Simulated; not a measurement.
**Run report: Ga$_{2}$PN, single-point calculation**

- system: Ga$_{2}$PN (R3m, 4 atoms in the cell)
- method: DFT PBE, scalar-relativistic, plane waves, PAW, no spin polarisation

Figures and captions count atoms from 1; the log counts them from 0 in places.

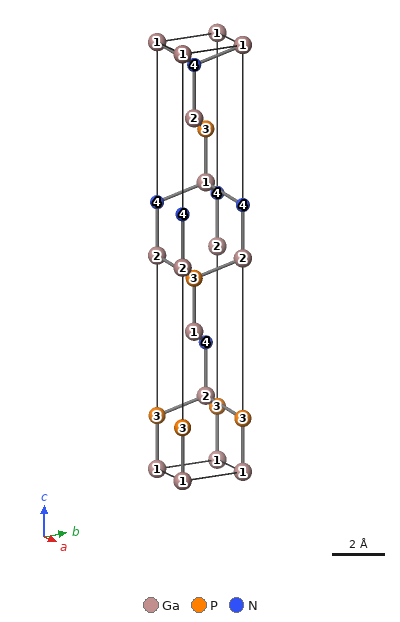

The structure as given in the input (ball-and-stick view of the cell 3 times as large as that of the calculation, set on its symmetry axes, seen slightly off an axis; atoms are numbered from 1 in the order of the input). An atom can appear more than once, as a periodic image.

Input file:
```yaml
crystal:
  lattice:
    - [1.7022139215, 0.9827736658, 5.5594073877]
    - [-1.7022139215, 0.9827736658, 5.5594073877]
    - [0.0, -1.9655473316, 5.5594073877]
  atoms:
    - { symbol: Ga, position: [0.0, 0.0, 0.0] }
    - { symbol: Ga, position: [0.5, 0.5, 0.5] }
    - { symbol: P, position: [0.875, 0.875, 0.875] }
    - { symbol: "N", position: [0.375, 0.375, 0.375] }
basis:
  ecutwfc: 420
kpoints:
  mp_grid: { grid: [6, 6, 6] }
hamiltonian:
  xc: pbe
scf:
  occupations: { method: gaussian, width: 0.1 }
output:
  forces: true
  stress: true
  eigenvalues: true
```

Command:
```bash
dft run input.yaml --threads 4 --pin off --max-ram 12288MiB --backend cpu --events-out ev --progress --plain --runs-dir out
```

Log:
```
basis.fft_grid_basis auto: the FFT boxes are laid along the combinations [[1, 0, -1], [0, 1, -1], [0, 0, 1]] of the cell's own vectors, 3.404, 3.404 and 5.897 Å long. The dense box has 24×24×40 points. Along the cell's own vectors, as sized, it would have 40×40×40, 2.78 times as many. Of the 6 symmetry operations that the crystal satisfies within crystal.symmetry.tolerance (time reversal apart; of a slab, those that keep its plane) the dense box along the cell's own vectors carries 6, and the one as laid loses 4 of those. basis.fft_grid_basis: typed keeps the cell's own vectors: state it where this run's energies or levels are differenced outside the engine with another run's, or held beside a run that keeps those vectors.
Engine: dft, x86_64-unknown-linux-gnu
Pseudopotentials: kind: paw
Pseudopotential: Ga, paw, valence charge 13, recommended cutoff 420 eV (normal), Ga.paw
Pseudopotential: P, paw, valence charge 5, recommended cutoff 420 eV (normal), P.paw
Pseudopotential: N, paw, valence charge 5, recommended cutoff 420 eV (normal), N.paw
Functional definition: PBE
  parameter kappa = 0.804
  parameter beta = 0.06672455060314922
  exchange = pbe_x(kappa = kappa, mu = beta*pi^2/3)
  correlation = pbe_c(beta = beta)
Crystal: 4 atoms, lattice volume = 55.802 Å³
Basis set: ecut = 420 eV, 1081 PW (Γ), FFT grids on a1−a3, a2−a3, a3, exchange–correlation on 48×48×80 points (8 copies of the dense FFT grid, shifted against one another)
Bands: 22, of which v1, the nominal top of the filled ones, is band 18 counted from 1 (17 counted from 0)
Symmetry: 6 space group operations
Space group: R3m (ITA 160), of the structure as read, at distance tolerance 3.8e-5 Å
k-points: 32 of 216 (time reversal used)
Non-local potential: Ga, projectors of the file, l = 0: 2, l = 1: 2, l = 2: 3, l = 3: 1
Non-local potential: P, projectors of the file, l = 0: 2, l = 1: 2, l = 2: 2
Non-local potential: N, projectors of the file, l = 0: 2, l = 1: 2, l = 2: 1
PAW form: soft (Blöchl's): semilocal exchange-correlation on the pseudo side does not see the compensation charge
PAW one-centre angular grid: Ga, 590 points (default); XC on 64 Gauss nodes
PAW one-centre angular grid: P, 110 points (default); XC on 64 Gauss nodes
PAW one-centre angular grid: N, 110 points (default); XC on 64 Gauss nodes
Initial density: superposition of atomic densities (neutral atoms: chi_scale 0, normalization atom), corrected by the library's trained network
Initial wavefunctions: pseudopotential atomic-orbital guess
Functional: x = pbe(κ = 0.804, μ = 0.2195149727645171), c = pbe(β = 0.06672455060314922)
SCF iter   1: F=—  HF=-8704.929068 eV  |F-HF|=—  |Δ(HF+E_count)|=         —  Δρ=2.83e-3  dr2=2.82e-3  ethr=1.77e-3  ⟨swp⟩=6.2  Hψ=3480  notcnv=0
preconditioner: auto → none  [insulator: Δε(μ)=0.666 eV  Ē_g=15.271 eV  σ=0.100 eV  W_gap=1.00  n_scr=16 (ndim 8)  ℏωp=29.8 eV  f_vac=0.001  D(μ)=0.00/eV (n_scr^D=0)  ε∞_Penn≈4.8]
SCF iter   2: F=—  HF=-8704.928703 eV  |F-HF|=—  |Δ(HF+E_count)|=   3.64e-4  Δρ=1.12e-3  dr2=4.34e-4  ethr=7.85e-6  ⟨swp⟩=2.6  Hψ=1587  notcnv=0
SCF iter   3: F=—  HF=-8704.928721 eV  |F-HF|=—  |Δ(HF+E_count)|=   1.72e-5  Δρ=3.99e-4  dr2=1.96e-4  ethr=1.20e-6  ⟨swp⟩=2.0  Hψ=1095  notcnv=0
SCF iter   4: F=—  HF=-8704.928678 eV  |F-HF|=—  |Δ(HF+E_count)|=   4.28e-5  Δρ=1.10e-4  dr2=5.11e-6  ethr=5.43e-7  ⟨swp⟩=3.0  Hψ=1232  notcnv=0
SCF iter   5: F=—  HF=-8704.928677 eV  |F-HF|=—  |Δ(HF+E_count)|=   4.85e-7  Δρ=3.53e-5  dr2=3.43e-7  ethr=1.42e-8  ⟨swp⟩=2.8  Hψ=1148  notcnv=0
SCF iter   6: F=-8704.928678 eV  HF=-8704.928678 eV  |F-HF|=1.58e-8  |Δ(HF+E_count)|=   3.88e-7  Δρ=9.54e-6  dr2=3.03e-8  ethr=2.78e-10  ⟨swp⟩=7.6  Hψ=3682  notcnv=0
SCF 1 converged in 6 iterations: F = -8704.928678 eV  dr2 = 3.03e-8
  greatest PAW one-centre occupation: 0.995 electrons in one spin orbital (limit 2), on the Ga atom at site 0 (counted from 0), in its partial waves of l = 2
SCF converged after 6 iterations
Free energy (F): -8704.928678 eV
Harris-Foulkes:  -8704.928678 eV  (|F-HF|=1.58e-8)
Internal energy: -8704.928678 eV  (E = F + TS)
E sigma→0 (E₀):  -8704.928678 eV
Entropy (-TS):   -0.000000 eV (-0.000 meV/atom)
Fermi energy:    10.387392 eV
--- Per-component energies (eV) ---
  E_band       = -29.852899
  E_kinetic    = 441.012685
  E_local      = -4039.686235  (includes V_loc(G=0)·N_el)
  E_nonlocal   = 932.425768
  E_hartree    = 1871.605836
  E_xc         = -264.371103
  E_vxc        = -259.221333  (∫ρ·V_xc dr)
  E_paw        = -4673.876752  (= ΣΔE_a)
  E_vpaw       = -847.601290  (= ΣTr[D̂ρ^β])
  E_aug_tail   = -0.000054  (compensation charges beyond the density's cutoff)
  E_ewald      = -2972.038823
  E_smearing   = -0.000000  (= −TS)
  E_closure    = 0.000000  (closes the sum)
  Σ components = -8704.928678   (vs F -8704.928678, Δ=0.00e0)
--- Forces (eV/Å), atoms counted from 1 ---
  atom   1  Ga     0.00000000    -0.00000000     4.83523117
  atom   2  Ga     0.00000000    -0.00000000    -4.61367144
  atom   3  P      0.00000000    -0.00000000    -0.36404519
  atom   4  N      0.00000000    -0.00000000     0.14254946
  max |Σ_I F_I| component: 6.40e-5 eV/Å
--- Stress (GPa, compression-positive) ---
       27.706240       0.000000       0.000000
        0.000000      27.706240      -0.000000
       -0.000000       0.000000      25.509545
  P = ⅓ Tr σ = 26.9740 GPa (269.740 kbar)
--- Band table (eV; the first three rows and the last of 32) ---
  k-point 0: bands = ["-5.2997", "-5.2656", "-5.0378", "-5.0378", "-4.7482", "-4.7418", "-4.7418", "-4.4094", "-4.4094", "-4.3352", "-4.3352", "-2.2961", "2.2094", "8.5708", "8.5708", "9.6753", "10.0512", "10.0512", "10.7135", "14.3408", "14.9416", "14.9416"]
  k-point 1: bands = ["-5.2942", "-5.2445", "-5.0041", "-4.8637", "-4.7551", "-4.7399", "-4.6799", "-4.4019", "-4.3660", "-4.3214", "-4.2744", "-2.0582", "2.5827", "6.8158", "7.9060", "8.2383", "9.2446", "9.2501", "12.1616", "14.0474", "15.5757", "16.2412"]
  k-point 2: bands = ["-5.3348", "-5.2103", "-4.9392", "-4.8317", "-4.7316", "-4.7031", "-4.5955", "-4.4020", "-4.3843", "-4.2773", "-3.4594", "-1.4534", "3.0849", "4.6525", "5.6006", "7.6864", "7.9790", "8.1458", "12.8698", "13.8177", "14.4993", "16.5527"]
  k-point 31: bands = ["-5.3117", "-5.1381", "-5.0345", "-5.0345", "-4.7351", "-4.7351", "-4.4198", "-4.4198", "-4.3362", "-4.3362", "-4.1922", "-3.6105", "4.6015", "6.3915", "8.7789", "8.7789", "9.6842", "9.6842", "12.6402", "13.7796", "15.2031", "15.2031"]
```

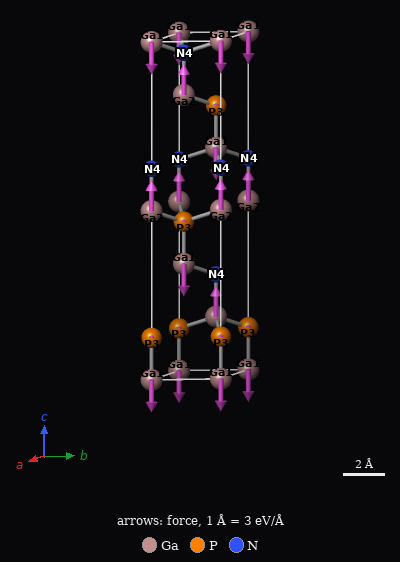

Forces on the atoms as pink arrows (ball-and-stick view of the cell 3 times as large as that of the calculation, set on its symmetry axes, seen slightly off an axis; atoms are numbered from 1 in the order of the input); the smallest are left out. The largest act on Ga1 (4.84 eV/Å); Ga2 (4.61 eV/Å). The geometry is not a stationary point of this energy.

Key numbers:

```csv
quantity,value
outcome,converged
space group (tolerance 0.01 Å),R3m (160)
electrons treated,36
free energy,−8704.9287 eV
Fermi energy,10.387 eV
gap on the k-point mesh,0.66 eV
pressure,26.97 GPa
largest force (length of the vector),4.835 eV/Å
hardware,"4 threads of Intel Xeon @ 2.50GHz (Skylake/Cascade Lake), 189 GiB of memory available, shared host"
wall time,2.6 s (CPU time 8.1 s)
peak memory,0.42 GiB
```

Remarks:

The cell is under a pressure of 27 GPa at this level, so it is not at its equilibrium volume.
